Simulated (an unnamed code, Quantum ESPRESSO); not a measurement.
# STM maps of honeycomb InSb, 1 layer, part 3 of 4

Aim: filled- and empty-state images of honeycomb InSb, 1 layer in the Tersoff-Hamann picture.

Quantum ESPRESSO 7.5; plane-wave DFT, PBE, GBRV ultrasoft pseudopotentials; geometry and cross-check by the unnamed code with PAW datasets.

So far. Step 4 (Electrostatic potential): The vacuum slopes by 53 meV/Å, alike on both sides: the field of the images of an uncorrected polar slab, so these levels are no clean work functions.

### Step 6. States from -1 to 0 eV

Level of this step: Tersoff-Hamann image from the integrated local DOS; plane-wave DFT, PBE, GBRV ultrasoft pseudopotentials (Quantum ESPRESSO).

plot_num = 10 sums |ψ|² between emin and emax. In the Tersoff-Hamann picture the current is taken as proportional to this sum, best at low bias; filled states show at negative sample bias.

Contents of ildos0.in:

```
&inputpp
  prefix = 'nscf'
  outdir = './out'
  filplot = 'ildos0.dat'
  plot_num = 10
  emin = -2.826
  emax = -1.826
/
```

Launch:

```sh
OMP_NUM_THREADS=1 mpirun -n 2 pp.x -in ildos0.in > ildos0.out
```

Numbers of over 12 decimals in the logs are rounded to 6 here.

The log of the run:

```text
[banner, memory and clock lines left out]
Program POST-PROC v.7.5 starts

          URL

     ./out/nscf.save/

     IMPORTANT: XC functional enforced from input :
     Exchange-correlation= PBE
                           (   1   4   3   4   0   0   0)
     Any further DFT definition will be discarded
     Please, verify this is what you really want

     negative rho (up, down):  2.534E-04 0.000E+00

     Calling punch_plot, plot_num =  10
     Writing data to file  ildos0.dat
     Message from routine chdens:
     namelist plot not found or invalid, exiting
```

Hardware: 2 MPI ranks of Intel Xeon Platinum 8488C (Sapphire Rapids), shared host.

Read from the output:

```
corrugation, -1 to 0 eV, current set at 3.5 Å                                   : 0.9291 Å
decay constant κ of the states from -1 to 0 eV (the density falls as exp(−2κz)) : 1.255 Å⁻¹
```

Window -1 to 0 eV. The planar mean of the window's density by height over the top atom:

```
height over the top atom (Å)  planar mean of the window's density (e/Å³)
                        1.50                                     0.00429
                        1.70                                     0.00283
                        1.90                                     0.00182
                        2.10                                     0.00116
                        2.30                                      7.3e-4
                        2.50                                      4.5e-4
                        2.70                                      2.8e-4
                        2.90                                      1.7e-4
                        3.10                                      1.0e-4
                        3.30                                      6.3e-5
                        3.50                                      3.8e-5
                        3.70                                      2.3e-5
                        3.90                                      1.4e-5
                        4.10                                      8.0e-6
                        4.30                                      4.7e-6
                        4.50                                      2.8e-6
                        4.70                                      1.7e-6
                        4.90                                      9.9e-7
```

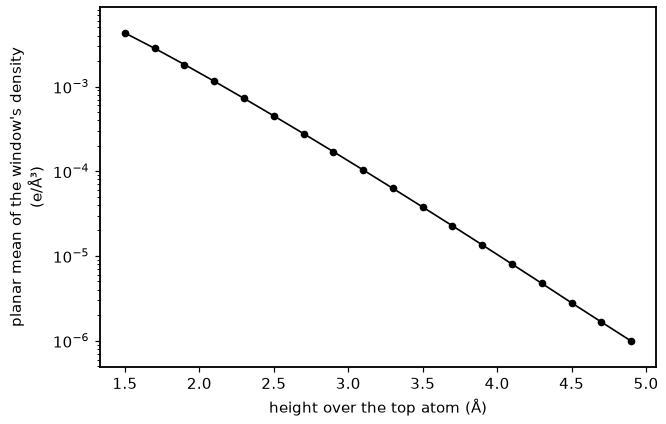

Planar mean of the window's density, plotted against height over the top atom.

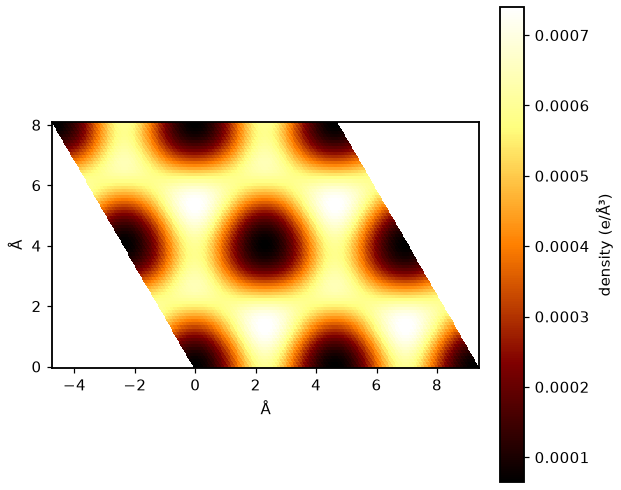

Density over a1 and a2. Window -1 to 0 eV about the Fermi level; constant height, 2.5 Å over the top atom. The cell is repeated, with its origin at the lower left corner.

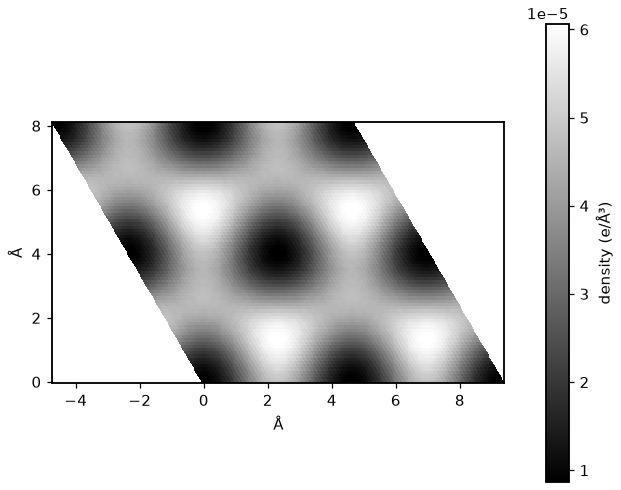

Density over a1 and a2. Window -1 to 0 eV about the Fermi level; constant height, 3.5 Å over the top atom. The cell is repeated, with its origin at the lower left corner.

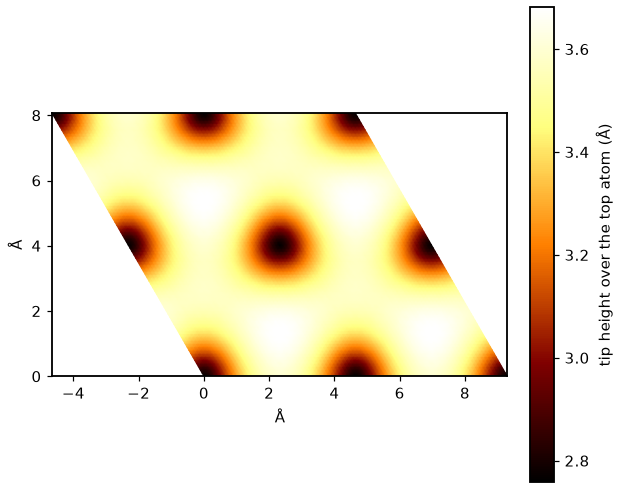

Tip height over the top atom over a1 and a2. Window -1 to 0 eV about the Fermi level; constant current, set by the mean density at 3.5 Å. The cell is repeated, with its origin at the lower left corner.

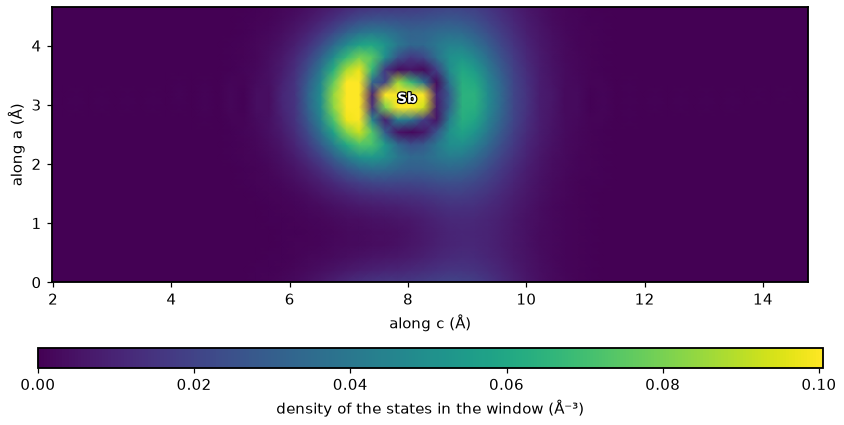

Density of the states in the window in the ca plane at fractional y = 0.333, with atoms of Sb within 0.2 Å of it. The far vacuum is left out of the map.

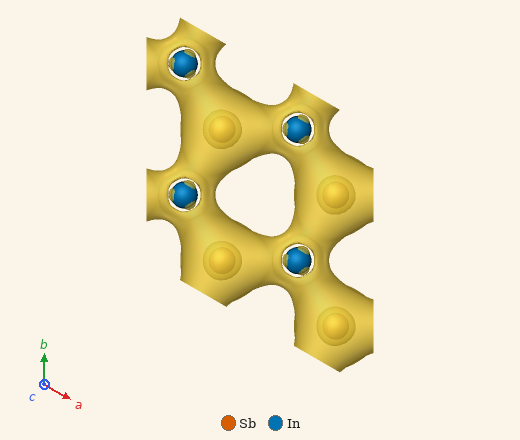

Surface of density of the states in the window = 0.015 Å⁻³, which holds about 70 % of the integral of its size. 2×2×1 cells are drawn.

Shared out to the nearest atoms, the density of the states in the window (by size) has 71 % on Sb; its largest share on one atom is 71 % (Sb1), and it takes 2 of the 2 atoms to pass 80 %.

### Step 7. Image for the window 0 to 1 eV

Contents of ildos1.in:

```
&inputpp
  prefix = 'nscf'
  outdir = './out'
  filplot = 'ildos1.dat'
  plot_num = 10
  emin = -1.826
  emax = -0.826
/
```

Launch:

```sh
OMP_NUM_THREADS=1 mpirun -n 2 pp.x -in ildos1.in > ildos1.out
```

Numbers from this step:

* corrugation, 0 to 1 eV, current set at 3.5 Å: 1.788 Å
* decay constant κ of the states from 0 to 1 eV (the density falls as exp(−2κz)): 1.131 Å⁻¹

Window 0 to 1 eV. The planar mean of the window's density by height over the top atom:

```
height over the top atom (Å)  planar mean of the window's density (e/Å³)
                        1.50                                     0.00330
                        1.70                                     0.00237
                        1.90                                     0.00164
                        2.10                                     0.00111
                        2.30                                      7.4e-4
                        2.50                                      4.9e-4
                        2.70                                      3.2e-4
                        2.90                                      2.0e-4
                        3.10                                      1.3e-4
                        3.30                                      8.3e-5
                        3.50                                      5.2e-5
                        3.70                                      3.3e-5
                        3.90                                      2.1e-5
                        4.10                                      1.3e-5
                        4.30                                      8.0e-6
                        4.50                                      5.0e-6
                        4.70                                      3.1e-6
                        4.90                                      1.9e-6
```

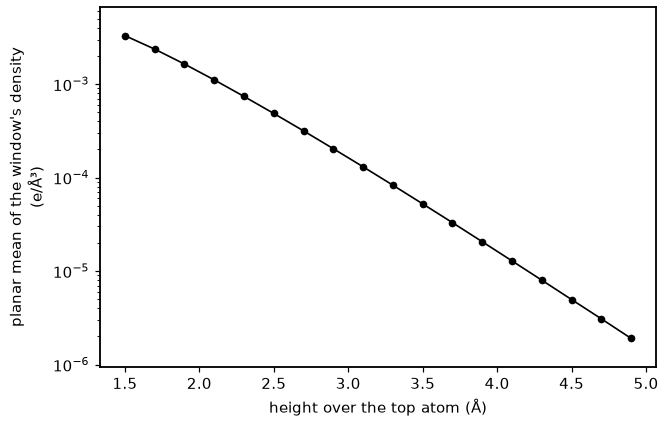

Planar mean of the window's density against height over the top atom.

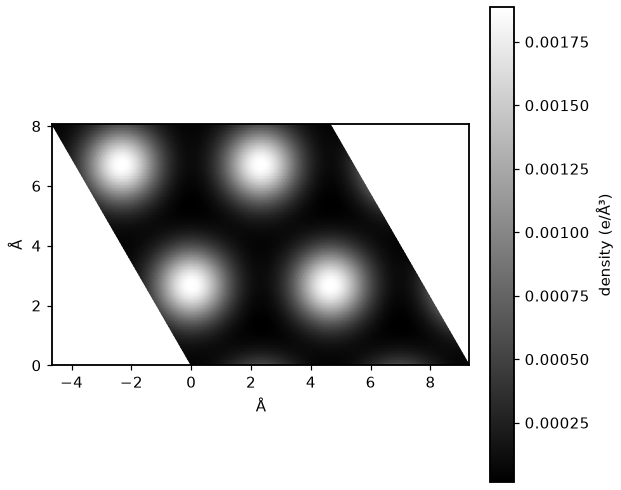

Density over a1 and a2. Window 0 to 1 eV about the Fermi level; constant height, 2.5 Å over the top atom. The cell is repeated, with its origin at the lower left corner.

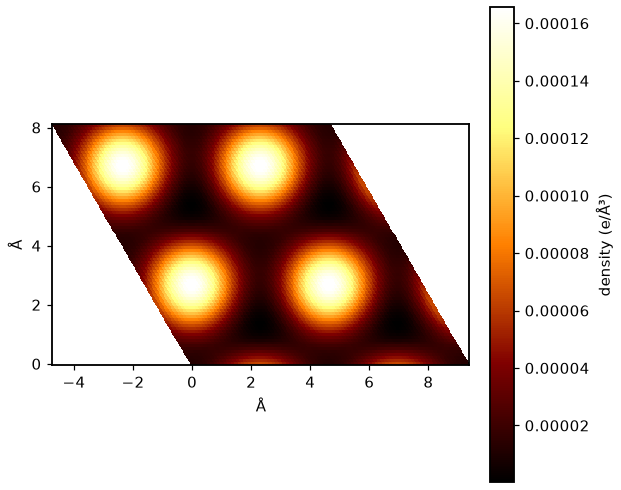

Density over a1 and a2. Window 0 to 1 eV about the Fermi level; constant height, 3.5 Å over the top atom. The cell is repeated, with its origin at the lower left corner.

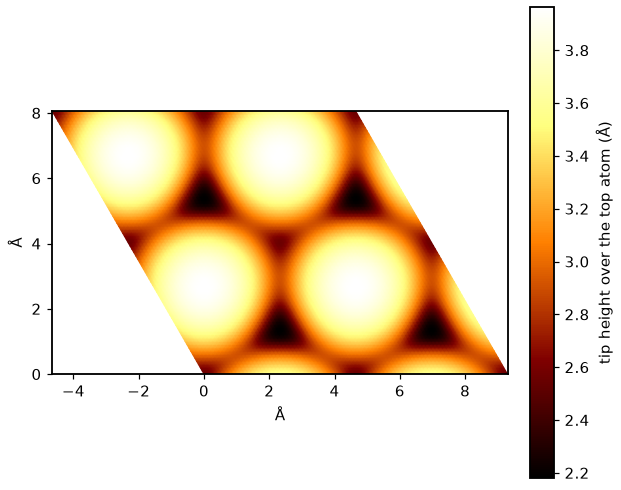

Tip height over the top atom over a1 and a2. Window 0 to 1 eV about the Fermi level; constant current, set by the mean density at 3.5 Å. The cell is repeated, with its origin at the lower left corner.

### Step 8. States from -0.3 to 0 eV

Contents of ildos2.in:

```
&inputpp
  prefix = 'nscf'
  outdir = './out'
  filplot = 'ildos2.dat'
  plot_num = 10
  emin = -2.126
  emax = -1.826
/
```

Launch:

```sh
OMP_NUM_THREADS=1 mpirun -n 2 pp.x -in ildos2.in > ildos2.out
```

Window -0.3 to 0 eV. The planar mean of the window's density stays at 0 e/Å³ for height over the top atom from 1.5 to 4.9 Å.

The density is 0 e/Å³ all over the map of a1 and a2.

### Step 9. States from 0 to 2.2 eV

Contents of ildos3.in:

```
&inputpp
  prefix = 'nscf'
  outdir = './out'
  filplot = 'ildos3.dat'
  plot_num = 10
  emin = -1.826
  emax = 0.374
/
```

Launch:

```sh
OMP_NUM_THREADS=1 mpirun -n 2 pp.x -in ildos3.in > ildos3.out
```

Read from the output:

| Property | Result |
| --- | --- |
| corrugation, 0 to 2.2 eV, current set at 3.5 Å | 1.987 Å |
| decay constant κ of the states from 0 to 2.2 eV (the density falls as exp(−2κz)) | 0.9659 Å⁻¹ |

Window 0 to 2.2 eV. The planar mean of the window's density by height over the top atom:

```
height over the top atom (Å)  planar mean of the window's density (e/Å³)
                        1.50                                      0.0184
                        1.70                                      0.0135
                        1.90                                     0.00964
                        2.10                                     0.00676
                        2.30                                     0.00468
                        2.50                                     0.00322
                        2.70                                     0.00221
                        2.90                                     0.00151
                        3.10                                     0.00103
                        3.30                                      7.0e-4
                        3.50                                      4.7e-4
                        3.70                                      3.2e-4
                        3.90                                      2.2e-4
                        4.10                                      1.5e-4
                        4.30                                      9.9e-5
                        4.50                                      6.7e-5
                        4.70                                      4.6e-5
                        4.90                                      3.1e-5
```

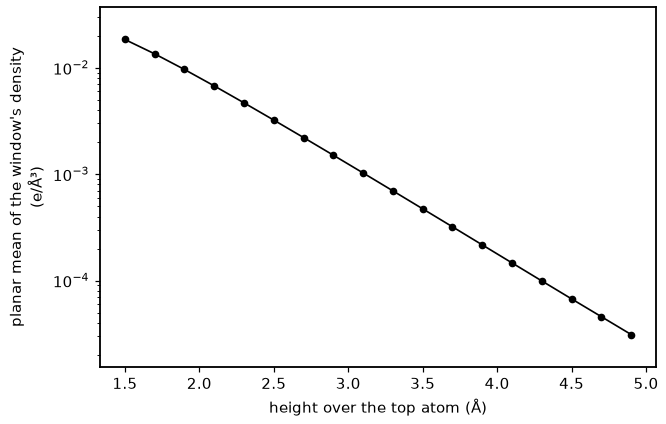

Planar mean of the window's density, plotted against height over the top atom.

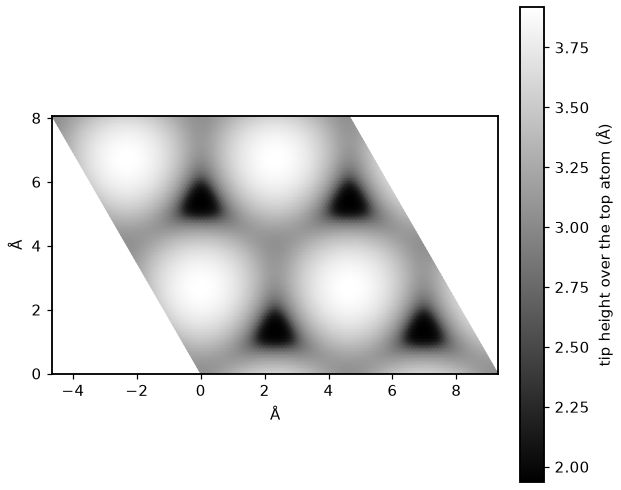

Tip height over the top atom over a1 and a2. Window 0 to 2.2 eV about the Fermi level; constant current, set by the mean density at 3.5 Å. The cell is repeated, with its origin at the lower left corner.

### Step 10. Cross-check with the unnamed code

A second code with its own PAW datasets, on the same atoms.

Level of this step: plane-wave DFT, PBE, unnamed-code PAW (unnamed code).

Contents of input.yaml:

```yaml
crystal:
  lattice:
    - [4.65, 0.0, 0.0]
    - [-2.325, 4.0270181276, 0.0]
    - [0.0, 0.0, 16.75]
  atoms:
    - { symbol: Sb, position: [0.6666666667, 0.3333333333, 0.4766750625] }
    - { symbol: In, position: [0.3333333333, 0.6666666667, 0.5233249375] }
kpoints:
  mp_grid: { grid: [18, 18, 1] }
hamiltonian:
  xc: pbe
scf:
  occupations: { method: fermi_dirac, width: 0.05 }
  convergence: { dr2_threshold: 1.0e-08 }
output:
  band_densities:
    - { e_range: [-1.0, 0.0] }
    - { e_range: [0.0, 1.0] }
    - { e_range: [-0.3, 0.0] }
    - { e_range: [0.0, 2.2] }
  write_potential: true
  write_density: true
  volumetric_format: npy
```

Launch:

```sh
dft run input.yaml --threads 2 --pin off --max-ram 4096MiB --backend cpu --events-out ev --progress --plain --runs-dir out
```

The log of the run:

```text
[...]
Crystal: 2 atoms, lattice volume = 313.654 Å³
Basis set: ecut = 420 eV, 6133 PW (Γ)
Bands: 18, of which v1, the nominal top of the filled ones, is band 14 counted from 1 (13 counted from 0)
Symmetry: 6 space group operations
[...]
k-points: 37 of 324 (time reversal used)
[...]
SCF iter   1: F=—  HF=-12081.834918 eV  |F-HF|=—  |Δ(HF+E_count)|=         —  Δρ=1.39e-3  dr2=2.03e-2  ethr=1.77e-3  ⟨swp⟩=7.3  Hψ=3936  notcnv=0
[...]
SCF iter   8: F=-12081.834779 eV  HF=-12081.834779 eV  |F-HF|=2.60e-9  |Δ(HF+E_count)|=   1.69e-7  Δρ=1.47e-6  dr2=9.40e-9  ethr=3.57e-11  ⟨swp⟩=4.5  Hψ=2840  notcnv=0
SCF 1 converged in 8 iterations: F = -12081.834779 eV  dr2 = 9.40e-9
[...]
NSCF: frozen V_eff on 5 k-points
WARN: The output density's exchange-correlation potential varies sharply where the density is thin. Do not read a vacuum level from v_tot or v_xc, or from such a field of the output density. On a cell that repeats whose density bears no net charge and no dipole along the vacuum's axis use v_es (v_loc + v_h of the components); under efield.dipole_correction with no amplitude use v_es + v_field, which holds any externa [...]
SCF converged after 8 iterations
Free energy (F): -12081.834779 eV
[...]
Internal energy: -12081.834771 eV  (E = F + TS)
E sigma→0 (E₀):  -12081.834775 eV
Entropy (-TS):   -0.000007 eV (-0.004 meV/atom)
Fermi energy:    -1.810874 eV
[...]
--- Band table (eV; the first three rows and the last of 37) ---
  k-point 0: bands = [... 10 lower, -11.5271, -4.5614, -2.2324, -2.2324, -1.4782, 0.6046, 1.8885, 1.8885]
  k-point 1: bands = [... 10 lower, -11.5042, -4.5914, -2.5771, -2.2826, -1.1211, 0.6247, 1.8243, 1.9809]
  k-point 2: bands = [... 10 lower, -11.4364, -4.7147, -3.0361, -2.4177, -0.6300, 0.6754, 1.7362, 2.2400]
  k-point 36: bands = [... 10 lower, -10.2370, -7.2878, -4.5937, -2.3247, -0.9426, 2.2575, 2.9762, 3.4662]
--- Band densities, each state counted as filled ---
  window                                       electrons  max residual (eV)  cut levels
  e_range: [-1, 0]                              1.080247             2.2e-5           0
  e_range: [0, 1]                               0.407407             1.7e-4           0
  e_range: [-0.3, 0]                            0.000000                  -           0
  e_range: [0, 2.2]                             2.240741             4.7e-4           0
```

Run time: 10 s. Hardware: 2 threads; peak memory 0.64 GiB.

This step gave:

* free energy: -12081.8348 eV
* Fermi energy: -1.811 eV
* gap by band count: 0.7542 eV
* corrugation, -1 to 0 eV, current set at 3.5 Å: 1.025 Å
* decay constant κ of the states from -1 to 0 eV (the density falls as exp(−2κz)): 1.305 Å⁻¹
* apparent barrier height (κ/0.512)², -1 to 0 eV: 6.492 eV
* corrugation, 0 to 1 eV, current set at 3.5 Å: 1.823 Å
* decay constant κ of the states from 0 to 1 eV (the density falls as exp(−2κz)): 1.176 Å⁻¹
* apparent barrier height (κ/0.512)², 0 to 1 eV: 5.270 eV
* corrugation, 0 to 2.2 eV, current set at 3.5 Å: 1.981 Å
* decay constant κ of the states from 0 to 2.2 eV (the density falls as exp(−2κz)): 0.9798 Å⁻¹
* apparent barrier height (κ/0.512)², 0 to 2.2 eV: 3.658 eV

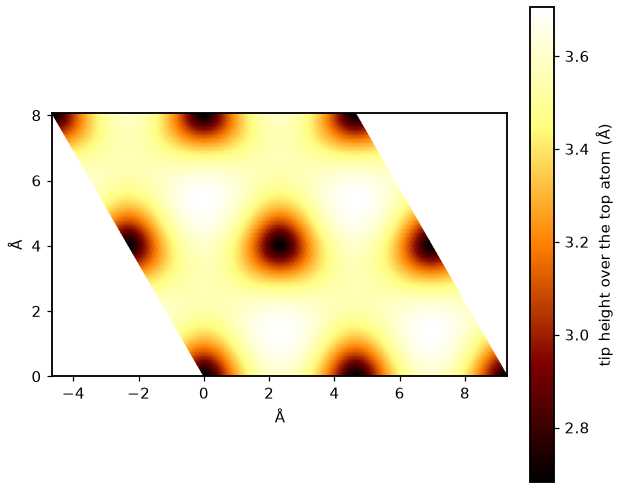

Tip height over the top atom over a1 and a2. Window -1 to 0 eV about the Fermi level; constant current, set by the mean density at 3.5 Å. The cell is repeated, with its origin at the lower left corner.

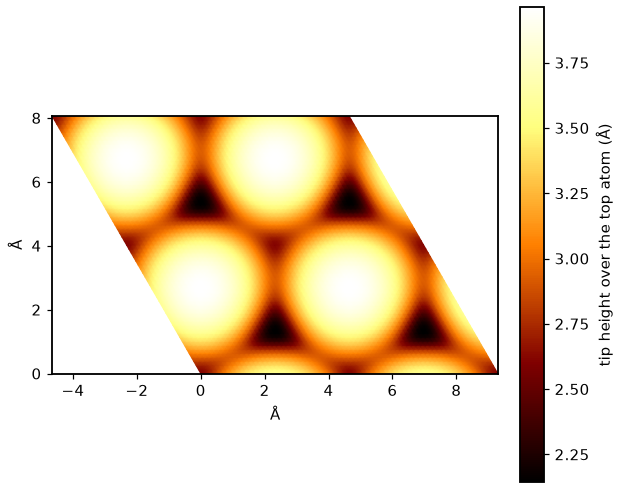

Tip height over the top atom over a1 and a2. Window 0 to 1 eV about the Fermi level; constant current, set by the mean density at 3.5 Å. The cell is repeated, with its origin at the lower left corner.

(Part 3 of 4 ends here.)

[Logs are printed without paths, hosts, clocks, repeated set-up lines and the standing remarks that a program may print on its own settings, such as how far it seeks lower states.]

[Hosts, paths, dates, database ids (printed as entryN), source tags and the programs' standing remarks are cut or masked in the printed files.]

[Maps of the electrostatic potential energy from the unnamed code leave out the sawtooth potential of an applied field or a dipole correction, so their vacuum need not be flat; planar profiles and work functions include it.]
